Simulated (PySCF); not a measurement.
**C₄H₈AlN: geometry relaxation**

The run: geometry relaxation of C₄H₈AlN, SMILES C1#[N+][AlH2-][CH2]CC1. Method and program: PBE0-D3(BJ)/def2-SVP geometry optimisation, gas phase (PySCF 2.14.0).

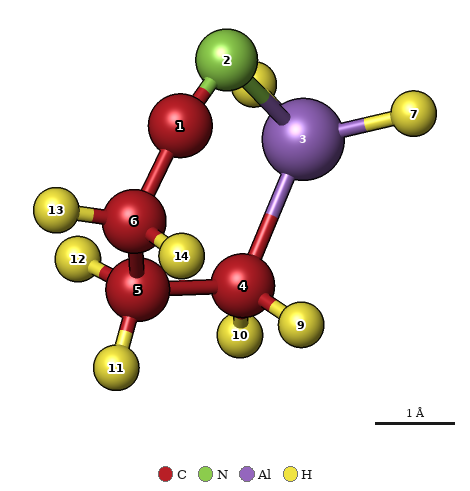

Fig. 1: The structure as given in the input (ball-and-stick view, seen at a tilt; atoms are numbered from 1 in the order of the input). Sticks mark near contacts. Bond lengths as drawn: Al–C 2.08 Å, Al–H 1.53 to 1.56 Å, Al–N 2.04 Å, C–C 1.43 to 1.56 Å, C–H 1.07 to 1.12 Å and C–N 1.15 Å.

**The input**
```
{"job": {"xc": "PBE0", "basis": "def2-SVP", "d3": "d3bj", "grid": 1, "shake": 0.01, "kind": "geom"}, "charge": 0, "multiplicity": 1}
C     -0.312080     0.447530     2.189960
N     -0.885220    -0.289390     2.859010
Al    -1.566320    -1.643470     1.487320
C     -0.730870    -0.732530    -0.182870
C      0.500930     0.107250     0.029840
C      0.295510     1.195690     1.134270
H     -3.054270    -1.430090     1.760420
H     -0.808910    -2.912570     2.002010
H     -1.531860    -0.078400    -0.619720
H     -0.522450    -1.456800    -0.965730
H      0.801770     0.626170    -0.866730
H      1.329410    -0.537870     0.356950
H      1.216140     1.647390     1.441390
H     -0.389180     1.979970     0.791640
```

The first line tells a small driver script what to run in PySCF; the rest is the geometry in Å.

Run on 1 CPU thread, shared host.

Run as:
```bash
OMP_NUM_THREADS=1 python <driver script> task.json out
```

**What the program printed**
```
step   0  E = -453.79846032  max force = 0.026838
step   1  E = -453.80623200  max force = 0.007247
step   2  E = -453.80674699  max force = 0.001400
step   3  E = -453.80686352  max force = 0.001491
step   4  E = -453.80694338  max force = 0.001193
step   5  E = -453.80699717  max force = 0.000856
step   6  E = -453.80702692  max force = 0.000729
step   7  E = -453.80705105  max force = 0.000802
step   8  E = -453.80706270  max force = 0.000627
step   9  E = -453.80706816  max force = 0.000383
optimisation converged
```

**Trajectory as extended XYZ (Å, eV, eV/Å), 10 frames, from step=0 to step=9**
```
14
Properties=species:S:1:pos:R:3:forces:R:3 step=0 energy=-12348.48508
C    -0.3121    0.4475    2.1900    0.4615   1.3699  -0.2943
N    -0.8852   -0.2894    2.8590   -0.4311  -0.6187   1.3800
Al   -1.5663   -1.6435    1.4873    0.8334  -0.1245  -0.8827
C    -0.7309   -0.7325   -0.1829   -1.3674   0.3347   0.3247
C     0.5009    0.1072    0.0298    0.0404  -0.0251   0.7965
C     0.2955    1.1957    1.1343   -0.3733  -0.7664  -0.8310
H    -3.0543   -1.4301    1.7604   -1.0615   0.0463  -0.0430
H    -0.8089   -2.9126    2.0020    0.1780  -0.4787   0.0759
H    -1.5319   -0.0784   -0.6197    0.2781  -0.2569   0.1471
H    -0.5224   -1.4568   -0.9657    0.0929  -0.5060  -0.3169
H     0.8018    0.6262   -0.8667    0.4051   0.4156  -0.6650
H     1.3294   -0.5379    0.3569    0.2084   0.0528  -0.0494
H     1.2161    1.6474    1.4414    0.9141   0.4512   0.3318
H    -0.3892    1.9800    0.7916   -0.1787   0.1060   0.0263
14
Properties=species:S:1:pos:R:3:forces:R:3 step=1 energy=-12348.69656
C    -0.4000    0.6619    2.1454   -0.1162  -0.1566  -0.0185
N    -0.9755   -0.0916    2.8149   -0.0483  -0.0732   0.0948
Al   -1.7130   -1.5422    1.3055   -0.2789   0.0824  -0.0485
C    -0.9614   -0.5389   -0.2900    0.3727  -0.2857  -0.0450
C     0.3335    0.2506   -0.0847   -0.0247   0.0521  -0.1257
C     0.2089    1.3303    1.0212    0.1797   0.2139   0.0470
H    -3.3166   -1.4243    1.4947    0.2839  -0.0300   0.0126
H    -0.9442   -2.8839    1.7422   -0.0094   0.1511  -0.0066
H    -1.7104    0.1183   -0.7533   -0.2364   0.0892   0.0093
H    -0.7609   -1.3257   -1.0483   -0.0321   0.1339   0.0893
H     0.6619    0.7878   -0.9965   -0.0299  -0.0897   0.1047
H     1.1582   -0.4239    0.1967    0.0193  -0.0165   0.0059
H     1.1789    1.7750    1.3103   -0.1333  -0.0691  -0.1029
H    -0.4674    2.1462    0.7141    0.0537  -0.0019  -0.0164
14
Properties=species:S:1:pos:R:3:forces:R:3 step=2 energy=-12348.71057
C    -0.4144    0.6564    2.1412   -0.0297  -0.0544  -0.0647
N    -0.9937   -0.0944    2.8111   -0.0197  -0.0003   0.0712
Al   -1.7231   -1.5315    1.2944   -0.0486   0.0401   0.0133
C    -0.9575   -0.5385   -0.2940    0.0617  -0.0699  -0.0720
C     0.3359    0.2482   -0.0842   -0.0428   0.0183  -0.0100
C     0.2097    1.3283    1.0219    0.0260   0.0376   0.0290
H    -3.3046   -1.4416    1.5237    0.0590   0.0188  -0.0309
H    -0.9329   -2.8479    1.7349    0.0388   0.0156   0.0191
H    -1.7218    0.1173   -0.7505   -0.0169   0.0062   0.0475
H    -0.7580   -1.3196   -1.0516   -0.0236   0.0288  -0.0058
H     0.6702    0.7799   -0.9923    0.0011  -0.0191   0.0025
H     1.1573   -0.4300    0.2013   -0.0038  -0.0049   0.0067
H     1.1797    1.7628    1.3085   -0.0146  -0.0183  -0.0021
H    -0.4547    2.1502    0.7078    0.0131   0.0016  -0.0040
14
Properties=species:S:1:pos:R:3:forces:R:3 step=3 energy=-12348.71374
C    -0.4227    0.6539    2.1402   -0.0042  -0.0215  -0.0767
N    -1.0053   -0.0907    2.8143   -0.0067   0.0197   0.0565
Al   -1.7170   -1.5285    1.2950    0.0194   0.0117  -0.0062
C    -0.9577   -0.5408   -0.2966   -0.0091  -0.0113  -0.0309
C     0.3331    0.2467   -0.0858   -0.0052  -0.0004   0.0178
C     0.2097    1.3249    1.0235   -0.0337  -0.0230  -0.0023
H    -3.2929   -1.4356    1.5054   -0.0434   0.0042  -0.0007
H    -0.9168   -2.8333    1.7497    0.0303   0.0007   0.0198
H    -1.7310    0.1141   -0.7417    0.0235   0.0007   0.0436
H    -0.7628   -1.3170   -1.0581   -0.0099  -0.0018  -0.0320
H     0.6693    0.7769   -0.9929    0.0126   0.0111  -0.0190
H     1.1525   -0.4344    0.1993    0.0025   0.0050   0.0050
H     1.1809    1.7516    1.3121    0.0248  -0.0023   0.0232
H    -0.4472    2.1517    0.7078   -0.0009   0.0073   0.0018
14
Properties=species:S:1:pos:R:3:forces:R:3 step=4 energy=-12348.71592
C    -0.4346    0.6519    2.1344    0.0026  -0.0088  -0.0445
N    -1.0216   -0.0828    2.8159    0.0032   0.0381   0.0390
Al   -1.7136   -1.5256    1.2962    0.0535  -0.0174  -0.0177
C    -0.9574   -0.5427   -0.3006   -0.0429  -0.0025   0.0079
C     0.3329    0.2439   -0.0891    0.0288  -0.0125   0.0218
C     0.2096    1.3195    1.0225   -0.0409  -0.0291  -0.0177
H    -3.2894   -1.4373    1.4970   -0.0613  -0.0076   0.0026
H    -0.8962   -2.8142    1.7696    0.0085  -0.0011   0.0105
H    -1.7360    0.1152   -0.7307    0.0233   0.0150   0.0140
H    -0.7695   -1.3128   -1.0698   -0.0069  -0.0054  -0.0267
H     0.6734    0.7747   -0.9944    0.0036   0.0096  -0.0182
H     1.1502   -0.4394    0.1970    0.0050   0.0097   0.0019
H     1.1824    1.7365    1.3195    0.0250   0.0047   0.0251
H    -0.4381    2.1527    0.7048   -0.0015   0.0073   0.0022
14
Properties=species:S:1:pos:R:3:forces:R:3 step=5 energy=-12348.71738
C    -0.4482    0.6530    2.1265   -0.0013  -0.0039  -0.0004
N    -1.0412   -0.0683    2.8174    0.0088   0.0440   0.0179
Al   -1.7093   -1.5240    1.2991    0.0324  -0.0305  -0.0302
C    -0.9583   -0.5441   -0.3034   -0.0429   0.0039   0.0323
C     0.3346    0.2387   -0.0921    0.0401  -0.0115   0.0088
C     0.2102    1.3135    1.0194   -0.0165  -0.0116  -0.0191
H    -3.2896   -1.4468    1.4881   -0.0270  -0.0189   0.0023
H    -0.8733   -2.7941    1.7928   -0.0088   0.0006   0.0017
H    -1.7387    0.1216   -0.7176    0.0181   0.0154  -0.0063
H    -0.7804   -1.3068   -1.0824   -0.0086  -0.0020  -0.0120
H     0.6790    0.7690   -0.9969   -0.0063  -0.0006  -0.0068
H     1.1500   -0.4463    0.1956    0.0024   0.0076   0.0015
H     1.1842    1.7206    1.3283    0.0075   0.0041   0.0106
H    -0.4267    2.1534    0.6974    0.0020   0.0035  -0.0002
14
Properties=species:S:1:pos:R:3:forces:R:3 step=6 energy=-12348.71819
C    -0.4594    0.6581    2.1196   -0.0036  -0.0002   0.0273
N    -1.0586   -0.0513    2.8176    0.0090   0.0375   0.0002
Al   -1.7068   -1.5237    1.3014    0.0022  -0.0300  -0.0304
C    -0.9605   -0.5438   -0.3034   -0.0208   0.0064   0.0333
C     0.3372    0.2328   -0.0930    0.0272  -0.0067  -0.0047
C     0.2121    1.3097    1.0154    0.0053   0.0033  -0.0099
H    -3.2910   -1.4638    1.4839    0.0061  -0.0192  -0.0008
H    -0.8564   -2.7789    1.8088   -0.0113   0.0012  -0.0015
H    -1.7382    0.1308   -0.7076    0.0062   0.0117  -0.0136
H    -0.7920   -1.3010   -1.0901   -0.0093   0.0003  -0.0002
H     0.6843    0.7601   -0.9989   -0.0081  -0.0076   0.0022
H     1.1501   -0.4540    0.1973   -0.0008   0.0022   0.0031
H     1.1865    1.7098    1.3343   -0.0053   0.0008  -0.0033
H    -0.4151    2.1547    0.6873    0.0033   0.0003  -0.0016
14
Properties=species:S:1:pos:R:3:forces:R:3 step=7 energy=-12348.71884
C    -0.4717    0.6690    2.1123   -0.0005   0.0047   0.0412
N    -1.0800   -0.0266    2.8163    0.0052   0.0203  -0.0178
Al   -1.7050   -1.5241    1.3034   -0.0262  -0.0224  -0.0191
C    -0.9647   -0.5420   -0.3015    0.0075   0.0102   0.0170
C     0.3402    0.2245   -0.0924    0.0005  -0.0014  -0.0142
C     0.2160    1.3072    1.0100    0.0180   0.0124   0.0028
H    -3.2920   -1.4917    1.4807    0.0274  -0.0111  -0.0036
H    -0.8381   -2.7621    1.8242   -0.0049   0.0026  -0.0014
H    -1.7369    0.1435   -0.6979   -0.0046   0.0029  -0.0102
H    -0.8073   -1.2944   -1.0953   -0.0070  -0.0002   0.0083
H     0.6911    0.7454   -1.0006   -0.0031  -0.0095   0.0076
H     1.1484   -0.4656    0.2028   -0.0033  -0.0037   0.0050
H     1.1909    1.6991    1.3383   -0.0114  -0.0028  -0.0138
H    -0.3989    2.1573    0.6721    0.0023  -0.0019  -0.0020
14
Properties=species:S:1:pos:R:3:forces:R:3 step=8 energy=-12348.71916
C    -0.4786    0.6801    2.1085    0.0072   0.0079   0.0322
N    -1.0946   -0.0071    2.8138   -0.0010   0.0031  -0.0229
Al   -1.7048   -1.5245    1.3042   -0.0289  -0.0129  -0.0030
C    -0.9686   -0.5402   -0.2991    0.0177   0.0113  -0.0011
C     0.3413    0.2184   -0.0906   -0.0157  -0.0006  -0.0111
C     0.2198    1.3072    1.0060    0.0122   0.0097   0.0066
H    -3.2917   -1.5146    1.4796    0.0214  -0.0019  -0.0041
H    -0.8264   -2.7509    1.8324    0.0034   0.0038   0.0006
H    -1.7366    0.1512   -0.6940   -0.0068  -0.0029  -0.0020
H    -0.8176   -1.2915   -1.0952   -0.0027  -0.0018   0.0081
H     0.6963    0.7326   -1.0008    0.0032  -0.0058   0.0059
H     1.1446   -0.4751    0.2097   -0.0028  -0.0049   0.0047
H     1.1957    1.6936    1.3375   -0.0074  -0.0032  -0.0127
H    -0.3865    2.1604    0.6603    0.0002  -0.0018  -0.0012
14
Properties=species:S:1:pos:R:3:forces:R:3 step=9 energy=-12348.71931
C    -0.4812    0.6892    2.1070    0.0120   0.0079   0.0154
N    -1.1028    0.0057    2.8110   -0.0060  -0.0078  -0.0197
Al   -1.7056   -1.5246    1.3048   -0.0154  -0.0036   0.0094
C    -0.9716   -0.5393   -0.2974    0.0125   0.0083  -0.0100
C     0.3407    0.2146   -0.0890   -0.0160  -0.0024  -0.0026
C     0.2226    1.3085    1.0033    0.0007   0.0030   0.0030
H    -3.2913   -1.5287    1.4796    0.0048   0.0031  -0.0027
H    -0.8192   -2.7433    1.8372    0.0072   0.0041   0.0020
H    -1.7378    0.1534   -0.6940   -0.0032  -0.0041   0.0037
H    -0.8227   -1.2922   -1.0924    0.0006  -0.0026   0.0036
H     0.6998    0.7234   -1.0003    0.0058  -0.0012   0.0015
H     1.1399   -0.4817    0.2159   -0.0010  -0.0028   0.0025
H     1.1999    1.6914    1.3337   -0.0008  -0.0012  -0.0059
H    -0.3787    2.1632    0.6527   -0.0014  -0.0007  -0.0002
```

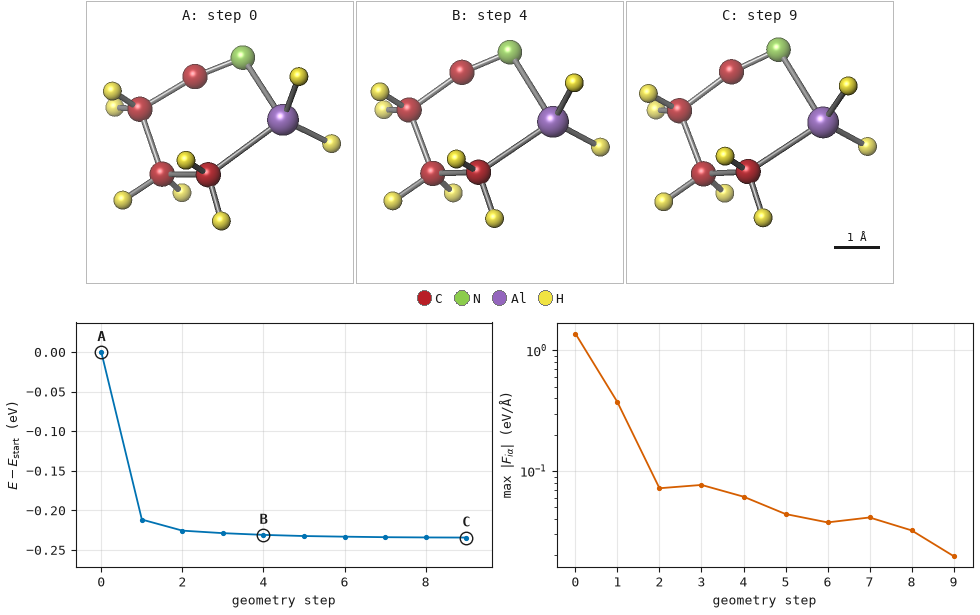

Fig. 2: Frames of the relaxation (ball-and-stick view, seen at a tilt) above the curves, on which the letters mark them (steps are counted from 0).

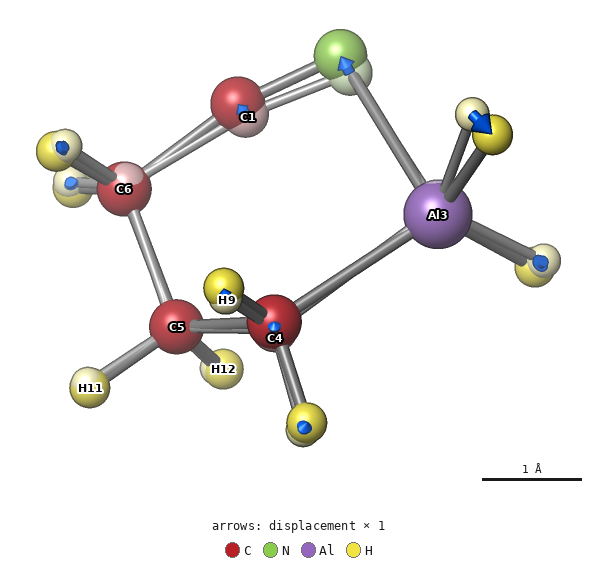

Fig. 3: Start (faint) and end (solid) with the displacements as blue arrows, at true length (ball-and-stick view, seen at a tilt). The two geometries are laid on each other by the best rigid fit. Over 9 geometry steps the energy falls by 0.234 eV. The largest force component goes from 1.4 to 0.02 eV/Å. The largest move after the best rigid fit is that of H7, 0.32 Å. Largest moves by element: H 0.32 Å, N 0.21 Å, C 0.13 Å, Al 0.06 Å. Distances before and after: N2–Al3 2.044 → 2.230 Å, Al3–H7 1.528 → 1.595 Å, Al3–C4 2.078 → 2.019 Å, Al3–H8 1.565 → 1.598 Å. Among the angles that change: N2–Al3–H7 96.4° → 101.3°, Al3–C4–H10 111.3° → 106.7°, C1–N2–Al3 101.6° → 98.0°. (Atoms are counted from 1 in the order of the input.)

**Key numbers**

| quantity | value |
| --- | --- |
| outcome | converged |
| total energy | −453.807068 hartree |
| dipole moment | 5.25 D |
| point group | C1 |
| wall time | 68 s |
| peak memory | 0.52 GiB |

Hardware: one thread of Arm Neoverse V1. The machine was shared with other jobs.
